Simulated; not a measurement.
Ga₄As₃P: geometry relaxation (part 1 of 2)

- system: Ga₄As₃P (Cm, 8 atoms in the cell)
- method: DFT, PBE, plane waves, PAW, no spin polarisation

The structure was built on a prototype by a generator; it need not be a known phase.

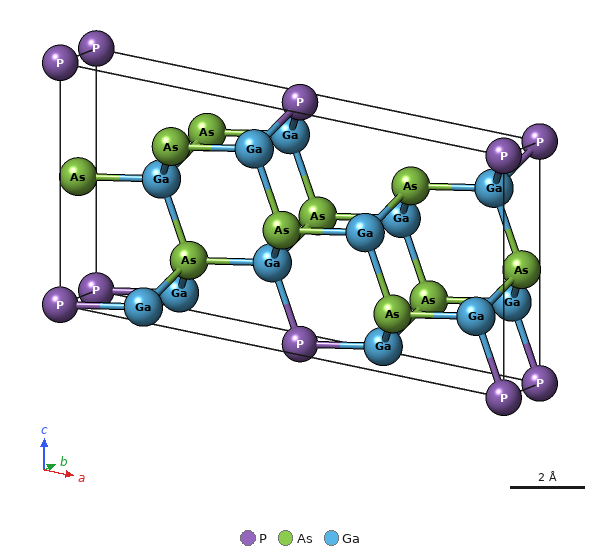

Fig. 1: The input geometry (ball-and-stick view of the cell 2 times as large as that of the calculation, set on its symmetry axes, seen slightly off an axis).

### Input file
```yaml
crystal:
  lattice:
    - [6.3542843385, -1.9158888147, 0.0]
    - [6.3542843385, 1.9158888147, 0.0]
    - [-1.1553244252, 0.0, 6.5355018841]
  atoms:
    - { symbol: P, position: [0.0, 0.0, 0.0] }
    - { symbol: As, position: [0.5, 0.5, 0.5] }
    - { symbol: As, position: [0.75, 0.75, 0.25] }
    - { symbol: As, position: [0.25, 0.25, 0.75] }
    - { symbol: Ga, position: [0.4375, 0.4375, 0.8125] }
    - { symbol: Ga, position: [0.9375, 0.9375, 0.3125] }
    - { symbol: Ga, position: [0.1875, 0.1875, 0.0625] }
    - { symbol: Ga, position: [0.6875, 0.6875, 0.5625] }
kpoints:
  mp_grid: { grid: [6, 6, 4] }
hamiltonian:
  xc: pbe
scf:
  occupations: { method: fermi_dirac, width: 0.02 }
relax:
  f_tol: 0.005
  cell: {}
```

Launch command:
```bash
dft run input.yaml --threads 4 --pin off --max-ram 6451MiB --backend cpu --events-out ev --progress --plain --runs-dir out
```

### What the program printed
```
Engine: dft, aarch64-unknown-linux-gnu
Pseudopotentials: kind: paw
Pseudopotential: P, paw, valence charge 5, recommended cutoff 420 eV (normal), P.paw
Pseudopotential: As, paw, valence charge 15, recommended cutoff 420 eV (normal), As.paw
Pseudopotential: Ga, paw, valence charge 13, recommended cutoff 420 eV (normal), Ga.paw
Functional definition: PBE
  parameter kappa = 0.804
  parameter beta = 0.06672455060314922
  exchange = pbe_x(kappa = kappa, mu = beta*pi^2/3)
  correlation = pbe_c(beta = beta)
Crystal: 8 atoms, lattice volume = 159.128 Å³
Basis set: ecut = 420 eV, 3081 PW (Γ), exchange–correlation on 90×90×90 points (8 copies of the dense FFT grid, shifted against one another)
Bands: 62, of which v1, the nominal top of the filled ones, is band 51 counted from 1 (50 counted from 0)
Symmetry: 2 space group operations
Space group: Cm (ITA 8), of the structure as read, at distance tolerance 5.4e-5 Å
k-points: 47 of 144 (time reversal used)
Non-local potential: P, projectors of the file, l = 0: 2, l = 1: 2, l = 2: 2
Non-local potential: As, projectors of the file, l = 0: 2, l = 1: 2, l = 2: 3, l = 3: 1
Non-local potential: Ga, projectors of the file, l = 0: 2, l = 1: 2, l = 2: 3, l = 3: 1
PAW form: soft (Blöchl's): semilocal exchange-correlation on the pseudo side does not see the compensation charge
PAW one-centre angular grid: P, 110 points (default); XC on 64 Gauss nodes
PAW one-centre angular grid: As, 590 points (default); XC on 64 Gauss nodes
PAW one-centre angular grid: Ga, 590 points (default); XC on 64 Gauss nodes
Initial density: superposition of atomic densities (neutral atoms: chi_scale 0, normalization atom), corrected by the library's trained network
Initial wavefunctions: pseudopotential atomic-orbital guess
Functional: x = pbe(κ = 0.804, μ = 0.2195149727645171), c = pbe(β = 0.06672455060314922)
SCF iter   1: F=—  HF=-30458.140548 eV  |F-HF|=—  |Δ(HF+E_count)|=         —  Δρ=1.46e-3  dr2=5.52e-3  ethr=1.77e-3  ⟨swp⟩=7.0  Hψ=12092  notcnv=0  defer=6
preconditioner: auto → Resta (q_TF=auto, 2.533 Å⁻¹)  ε∞=3.8  [insulator: Δε(μ)=1.286 eV  Ē_g=14.878 eV  σ=0.020 eV  W_gap=1.00  n_scr=50 (ndim 8)  ℏωp=25.0 eV  f_vac=0.039  D(μ)=0.00/eV (n_scr^D=0)  ε∞_Penn≈3.8]
SCF iter   2: F=—  HF=-30458.135599 eV  |F-HF|=—  |Δ(HF+E_count)|=   4.95e-3  Δρ=8.84e-4  dr2=1.38e-3  ethr=5.41e-6  ⟨swp⟩=3.2  Hψ=5577  notcnv=0  defer=235
SCF iter   3: F=—  HF=-30458.135505 eV  |F-HF|=—  |Δ(HF+E_count)|=   9.39e-5  Δρ=3.46e-4  dr2=2.55e-4  ethr=1.35e-6  ⟨swp⟩=2.0  Hψ=4371  notcnv=0  defer=235
SCF iter   4: F=—  HF=-30458.135461 eV  |F-HF|=—  |Δ(HF+E_count)|=   4.40e-5  Δρ=1.39e-4  dr2=3.84e-5  ethr=2.50e-7  ⟨swp⟩=2.0  Hψ=4371  notcnv=0  defer=235
SCF iter   5: F=—  HF=-30458.135437 eV  |F-HF|=—  |Δ(HF+E_count)|=   2.38e-5  Δρ=4.26e-5  dr2=3.94e-6  ethr=3.76e-8  ⟨swp⟩=2.0  Hψ=4910  notcnv=0  defer=235
SCF iter   6: F=—  HF=-30458.135441 eV  |F-HF|=—  |Δ(HF+E_count)|=   4.04e-6  Δρ=1.39e-5  dr2=3.67e-7  ethr=3.87e-9  ⟨swp⟩=2.0  Hψ=5076  notcnv=0  defer=235
SCF iter   7: F=-30458.135441 eV  HF=-30458.135441 eV  |F-HF|=7.10e-8  |Δ(HF+E_count)|=   3.09e-7  Δρ=5.82e-6  dr2=3.83e-8  ethr=9.80e-11  ⟨swp⟩=5.0  Hψ=12690  notcnv=0
SCF 1 converged in 7 iterations: F = -30458.135441 eV  dr2 = 3.83e-8
  greatest PAW one-centre occupation: 0.999 electrons in one spin orbital (limit 2), on the As atom at site 1 (counted from 0), in its partial waves of l = 2
relax step   1: F+E_penalty+E_count = -30458.13544102 eV  Δ(F+E_penalty+E_count) = +0.000e0 eV  max|allowed force component| = 8.344e-1 eV/Å  Δτ_max = 0.0000 Å  P = +13.048 GPa  Ω = 159.128 Å³  (7 SCF iters, dr2 threshold 1.00e-7 eV, accepted)
Crystal: 8 atoms, lattice volume = 177.005 Å³
Basis set: ecut = 420 eV, 3469 PW (Γ), exchange–correlation on 90×90×90 points (8 copies of the dense FFT grid, shifted against one another)
Initial density: handed on by an earlier stage of this run
Initial wavefunctions: those handed on with the density
iter 1 solved again at ethr=6.42e-5 eV; its pass at ethr=3.10e-3 eV (dr2=6.55e-2 eV) is discarded
SCF iter   1: F=—  HF=-30459.018130 eV  |F-HF|=—  |Δ(HF+E_count)|=         —  Δρ=6.51e-3  dr2=6.57e-2  ethr=6.42e-5  ⟨swp⟩=3.1  Hψ=15843  notcnv=0
preconditioner: auto → Resta (q_TF=auto, 2.489 Å⁻¹)  ε∞=3.7  [insulator: Δε(μ)=0.771 eV  Ē_g=14.416 eV  σ=0.020 eV  W_gap=1.00  n_scr=50 (ndim 8)  ℏωp=23.7 eV  f_vac=0.087  D(μ)=0.00/eV (n_scr^D=0)  ε∞_Penn≈3.7]
SCF iter   2: F=—  HF=-30459.013761 eV  |F-HF|=—  |Δ(HF+E_count)|=   4.37e-3  Δρ=3.71e-3  dr2=2.31e-2  ethr=6.42e-5  ⟨swp⟩=2.9  Hψ=3587  notcnv=0
SCF iter   3: F=—  HF=-30459.016996 eV  |F-HF|=—  |Δ(HF+E_count)|=   3.23e-3  Δρ=6.93e-4  dr2=1.20e-3  ethr=2.27e-5  ⟨swp⟩=3.5  Hψ=4938  notcnv=0
SCF iter   4: F=—  HF=-30459.017685 eV  |F-HF|=—  |Δ(HF+E_count)|=   6.90e-4  Δρ=3.99e-4  dr2=3.24e-4  ethr=1.17e-6  ⟨swp⟩=2.0  Hψ=5821  notcnv=0
SCF iter   5: F=—  HF=-30459.017822 eV  |F-HF|=—  |Δ(HF+E_count)|=   1.37e-4  Δρ=1.42e-4  dr2=3.91e-5  ethr=3.18e-7  ⟨swp⟩=2.0  Hψ=5311  notcnv=0
SCF iter   6: F=—  HF=-30459.017887 eV  |F-HF|=—  |Δ(HF+E_count)|=   6.50e-5  Δρ=6.11e-5  dr2=6.90e-6  ethr=3.84e-8  ⟨swp⟩=2.0  Hψ=5311  notcnv=0
SCF iter   7: F=-30459.017898 eV  HF=-30459.017897 eV  |F-HF|=1.52e-6  |Δ(HF+E_count)|=   9.65e-6  Δρ=2.44e-5  dr2=7.38e-7  ethr=7.84e-10  ⟨swp⟩=3.4  Hψ=13240  notcnv=0
SCF 2 converged in 7 iterations: F = -30459.017898 eV  dr2 = 7.38e-7
relax step   2: F+E_penalty+E_count = -30459.01789826 eV  Δ(F+E_penalty+E_count) = -8.825e-1 eV  max|allowed force component| = 1.335e-1 eV/Å  Δτ_max = 0.0590 Å  P = +2.558 GPa  Ω = 177.005 Å³  energy of the carried Pulay correction = -4.679e-3 eV  (7 SCF iters, dr2 threshold 8.00e-7 eV, accepted)
Crystal: 8 atoms, lattice volume = 182.058 Å³
Basis set: ecut = 420 eV, 3563 PW (Γ), exchange–correlation on 90×90×90 points (8 copies of the dense FFT grid, shifted against one another)
iter 1 solved again at ethr=3.83e-6 eV; its pass at ethr=3.10e-3 eV (dr2=3.91e-3 eV) is discarded
SCF iter   1: F=—  HF=-30459.067067 eV  |F-HF|=—  |Δ(HF+E_count)|=         —  Δρ=1.54e-3  dr2=3.93e-3  ethr=3.83e-6  ⟨swp⟩=3.3  Hψ=15501  notcnv=0
preconditioner: auto → Resta (q_TF=auto, 2.477 Å⁻¹)  ε∞=3.7  [insulator: Δε(μ)=0.524 eV  Ē_g=14.295 eV  σ=0.020 eV  W_gap=1.00  n_scr=50 (ndim 8)  ℏωp=23.4 eV  f_vac=0.073  D(μ)=0.00/eV (n_scr^D=0)  ε∞_Penn≈3.7]
SCF iter   2: F=—  HF=-30459.066733 eV  |F-HF|=—  |Δ(HF+E_count)|=   3.33e-4  Δρ=8.77e-4  dr2=1.38e-3  ethr=3.83e-6  ⟨swp⟩=1.4  Hψ=2932  notcnv=0
SCF iter   3: F=—  HF=-30459.066890 eV  |F-HF|=—  |Δ(HF+E_count)|=   1.57e-4  Δρ=1.59e-4  dr2=6.64e-5  ethr=1.35e-6  ⟨swp⟩=2.0  Hψ=3666  notcnv=0
SCF iter   4: F=—  HF=-30459.066901 eV  |F-HF|=—  |Δ(HF+E_count)|=   1.13e-5  Δρ=7.92e-5  dr2=1.10e-5  ethr=6.51e-8  ⟨swp⟩=2.0  Hψ=5076  notcnv=0
SCF iter   5: F=—  HF=-30459.066908 eV  |F-HF|=—  |Δ(HF+E_count)|=   6.50e-6  Δρ=3.48e-5  dr2=2.31e-6  ethr=1.08e-8  ⟨swp⟩=2.0  Hψ=5311  notcnv=0
SCF iter   6: F=-30459.066910 eV  HF=-30459.066910 eV  |F-HF|=2.24e-7  |Δ(HF+E_count)|=   1.69e-6  Δρ=1.17e-5  dr2=2.69e-7  ethr=7.84e-10  ⟨swp⟩=5.1  Hψ=11982  notcnv=0
SCF 3 converged in 6 iterations: F = -30459.066910 eV  dr2 = 2.69e-7
relax step   3: F+E_penalty+E_count = -30459.06690985 eV  Δ(F+E_penalty+E_count) = -4.901e-2 eV  max|allowed force component| = 3.560e-2 eV/Å  Δτ_max = 0.0117 Å  P = +0.520 GPa  Ω = 182.058 Å³  energy of the carried Pulay correction = -5.913e-3 eV  (6 SCF iters, dr2 threshold 8.00e-7 eV, accepted)
Crystal: 8 atoms, lattice volume = 183.419 Å³
Basis set: ecut = 420 eV, 3567 PW (Γ), exchange–correlation on 90×90×90 points (8 copies of the dense FFT grid, shifted against one another)
iter 1 solved again at ethr=4.13e-7 eV; its pass at ethr=3.10e-3 eV (dr2=4.22e-4 eV) is discarded
SCF iter   1: F=—  HF=-30459.069117 eV  |F-HF|=—  |Δ(HF+E_count)|=         —  Δρ=4.53e-4  dr2=3.08e-4  ethr=4.13e-7  ⟨swp⟩=3.2  Hψ=15041  notcnv=0
preconditioner: auto → Resta (q_TF=auto, 2.474 Å⁻¹)  ε∞=3.7  [insulator: Δε(μ)=0.476 eV  Ē_g=14.269 eV  σ=0.020 eV  W_gap=1.00  n_scr=50 (ndim 8)  ℏωp=23.3 eV  f_vac=0.070  D(μ)=0.00/eV (n_scr^D=0)  ε∞_Penn≈3.7]
SCF iter   2: F=—  HF=-30459.069089 eV  |F-HF|=—  |Δ(HF+E_count)|=   2.80e-5  Δρ=2.53e-4  dr2=1.07e-4  ethr=3.02e-7  ⟨swp⟩=1.1  Hψ=2921  notcnv=0
SCF iter   3: F=—  HF=-30459.069100 eV  |F-HF|=—  |Δ(HF+E_count)|=   1.08e-5  Δρ=4.39e-5  dr2=5.55e-6  ethr=1.05e-7  ⟨swp⟩=2.7  Hψ=5285  notcnv=0
SCF iter   4: F=—  HF=-30459.069102 eV  |F-HF|=—  |Δ(HF+E_count)|=   1.95e-6  Δρ=2.30e-5  dr2=1.17e-6  ethr=7.84e-10  ⟨swp⟩=5.4  Hψ=12715  notcnv=0
SCF iter   5: F=-30459.069104 eV  HF=-30459.069103 eV  |F-HF|=2.19e-7  |Δ(HF+E_count)|=   1.19e-6  Δρ=8.72e-6  dr2=1.79e-7  ethr=7.84e-10  ⟨swp⟩=5.0  Hψ=11029  notcnv=0
SCF 4 converged in 5 iterations: F = -30459.069104 eV  dr2 = 1.79e-7
relax step   4: F+E_penalty+E_count = -30459.06910350 eV  Δ(F+E_penalty+E_count) = -2.194e-3 eV  max|allowed force component| = 1.032e-2 eV/Å  Δτ_max = 0.0041 Å  P = +0.022 GPa  Ω = 183.419 Å³  energy of the carried Pulay correction = -6.239e-3 eV  (5 SCF iters, dr2 threshold 8.00e-7 eV, accepted)
Crystal: 8 atoms, lattice volume = 183.505 Å³
Basis set: ecut = 420 eV, 3571 PW (Γ), exchange–correlation on 90×90×90 points (8 copies of the dense FFT grid, shifted against one another)
iter 1 solved again at ethr=1.97e-8 eV; its pass at ethr=3.10e-3 eV (dr2=2.01e-5 eV) is discarded
SCF iter   1: F=—  HF=-30459.069189 eV  |F-HF|=—  |Δ(HF+E_count)|=         —  Δρ=1.55e-4  dr2=2.17e-5  ethr=1.97e-8  ⟨swp⟩=3.0  Hψ=14013  notcnv=0
preconditioner: auto → Resta (q_TF=auto, 2.474 Å⁻¹)  ε∞=3.7  [insulator: Δε(μ)=0.466 eV  Ē_g=14.268 eV  σ=0.020 eV  W_gap=1.00  n_scr=50 (ndim 8)  ℏωp=23.3 eV  f_vac=0.068  D(μ)=0.00/eV (n_scr^D=0)  ε∞_Penn≈3.7]
SCF iter   2: F=—  HF=-30459.069185 eV  |F-HF|=—  |Δ(HF+E_count)|=   4.52e-6  Δρ=8.10e-5  dr2=6.56e-6  ethr=1.97e-8  ⟨swp⟩=1.0  Hψ=2914  notcnv=0
SCF iter   3: F=—  HF=-30459.069130 eV  |F-HF|=—  |Δ(HF+E_count)|=   5.45e-5  Δρ=9.12e-6  dr2=1.89e-7  ethr=6.43e-9  ⟨swp⟩=2.0  Hψ=4590  notcnv=0
SCF iter   4: F=—  HF=-30459.069130 eV  |F-HF|=—  |Δ(HF+E_count)|=   4.58e-8  Δρ=5.39e-6  dr2=5.23e-8  ethr=1.85e-10  ⟨swp⟩=2.0  Hψ=5076  notcnv=0
SCF iter   5: F=—  HF=-30459.069130 eV  |F-HF|=—  |Δ(HF+E_count)|=   2.08e-8  Δρ=1.57e-6  dr2=6.96e-9  ethr=5.12e-11  ⟨swp⟩=2.0  Hψ=5076  notcnv=0
SCF iter   6: F=-30459.069130 eV  HF=-30459.069130 eV  |F-HF|=7.93e-10  |Δ(HF+E_count)|=   8.42e-9  Δρ=7.23e-7  dr2=1.11e-9  ethr=6.66e-12  ⟨swp⟩=5.0  Hψ=10676  notcnv=0
SCF 5 converged in 6 iterations: F = -30459.069130 eV  dr2 = 1.11e-9
relax step   5: F+E_penalty+E_count = -30459.06913025 eV  Δ(F+E_penalty+E_count) = -2.675e-5 eV  max|allowed force component| = 3.360e-3 eV/Å  Δτ_max = 0.0018 Å  P = -0.008 GPa  Ω = 183.505 Å³  energy of the carried Pulay correction = -6.259e-3 eV  (6 SCF iters, dr2 threshold 6.79e-9 eV, accepted)
Basis set: ecut = 420 eV, 3571 PW (Γ), exchange–correlation on 96×96×96 points (8 copies of the dense FFT grid, shifted against one another)
Initial wavefunctions: pseudopotential atomic-orbital guess (no wavefunctions were taken with the density)
iter 1 solved again at ethr=4.11e-7 eV; its pass at ethr=3.10e-3 eV (dr2=4.19e-4 eV) is discarded
SCF iter   1: F=—  HF=-30459.032748 eV  |F-HF|=—  |Δ(HF+E_count)|=         —  Δρ=1.19e-3  dr2=9.19e-5  ethr=4.11e-7  ⟨swp⟩=3.5  Hψ=18198  notcnv=0
preconditioner: auto → Resta (q_TF=auto, 2.474 Å⁻¹)  ε∞=3.7  [insulator: Δε(μ)=0.468 eV  Ē_g=14.272 eV  σ=0.020 eV  W_gap=1.00  n_scr=50 (ndim 8)  ℏωp=23.3 eV  f_vac=0.069  D(μ)=0.00/eV (n_scr^D=0)  ε∞_Penn≈3.7]
SCF iter   2: F=—  HF=-30459.065718 eV  |F-HF|=—  |Δ(HF+E_count)|=   3.30e-2  Δρ=6.03e-4  dr2=1.81e-5  ethr=9.01e-8  ⟨swp⟩=2.0  Hψ=4154  notcnv=0
SCF iter   3: F=—  HF=-30459.076875 eV  |F-HF|=—  |Δ(HF+E_count)|=   1.12e-2  Δρ=1.11e-4  dr2=1.64e-6  ethr=1.77e-8  ⟨swp⟩=2.6  Hψ=4108  notcnv=0
SCF iter   4: F=—  HF=-30459.077287 eV  |F-HF|=—  |Δ(HF+E_count)|=   4.12e-4  Δρ=1.98e-5  dr2=4.43e-7  ethr=1.61e-9  ⟨swp⟩=2.4  Hψ=5331  notcnv=0
SCF iter   5: F=—  HF=-30459.077290 eV  |F-HF|=—  |Δ(HF+E_count)|=   3.36e-6  Δρ=5.59e-6  dr2=9.78e-8  ethr=4.34e-10  ⟨swp⟩=2.0  Hψ=4606  notcnv=0
SCF iter   6: F=—  HF=-30459.077291 eV  |F-HF|=—  |Δ(HF+E_count)|=   2.57e-7  Δρ=1.93e-6  dr2=1.18e-8  ethr=9.59e-11  ⟨swp⟩=2.7  Hψ=4395  notcnv=0
SCF iter   7: F=—  HF=-30459.077291 eV  |F-HF|=—  |Δ(HF+E_count)|=   1.69e-8  Δρ=7.96e-7  dr2=1.48e-9  ethr=1.16e-11  ⟨swp⟩=2.0  Hψ=5311  notcnv=0
SCF iter   8: F=-30459.077291 eV  HF=-30459.077291 eV  |F-HF|=5.38e-10  |Δ(HF+E_count)|=   6.74e-9  Δρ=2.38e-7  dr2=4.60e-11  ethr=1.00e-12  ⟨swp⟩=4.0  Hψ=12579  notcnv=0
SCF 6 converged in 8 iterations: F = -30459.077291 eV  dr2 = 4.60e-11
relax step   6: F+E_penalty+E_count = -30459.07729056 eV  Δ(F+E_penalty+E_count) = -8.160e-3 eV  max|allowed force component| = 3.408e-3 eV/Å  Δτ_max = 0.0000 Å  P = +0.033 GPa  Ω = 183.505 Å³  stress off target by 5.04e-2 GPa  SCF on the basis re-selected at this cell (its energy is not comparable with the rows above)  (8 SCF iters)
basis re-selected at this cell: Δ(F+E_penalty+E_count) = -8.160e-3 eV, ΔP = +0.041 GPa vs the last step (what re-selecting the basis moved, of the pressure what is left beyond the Pulay correction that the steps carried, after the strain that the cell walked since its last selection, with what the two solves' SCF thresholds leave and, on support functions, any second-order correction that the steps lacked; it is no measure of the basis error at this ecutwfc). The dense FFT grid was sized anew with the basis: this SCF ran on 48×48×48 points, the steps before it on 45×45×45, so part of this shift can come from that change (see relax.cell in the input reference). This SCF's stress stands 5.04e-2 GPa from its target on what of the cell is left free (relax.cell.stress_tol is 5.00e-2 GPa) and its largest allowed force component is 3.41e-3 eV/Å (relax.f_tol is 5.00e-3 eV/Å): not within both, so this SCF does not close the relaxation
Crystal: 8 atoms, lattice volume = 183.598 Å³
iter 1 solved again at ethr=2.00e-9 eV; its pass at ethr=3.10e-3 eV (dr2=2.04e-6 eV) is discarded
```

Cost: the PBE relaxation behind this (8 atoms in its input) took 69 s of wall time on 4 threads of Arm Neoverse V2, with a peak memory of 0.8 GiB. The host was shared with other jobs. The program was a development build.
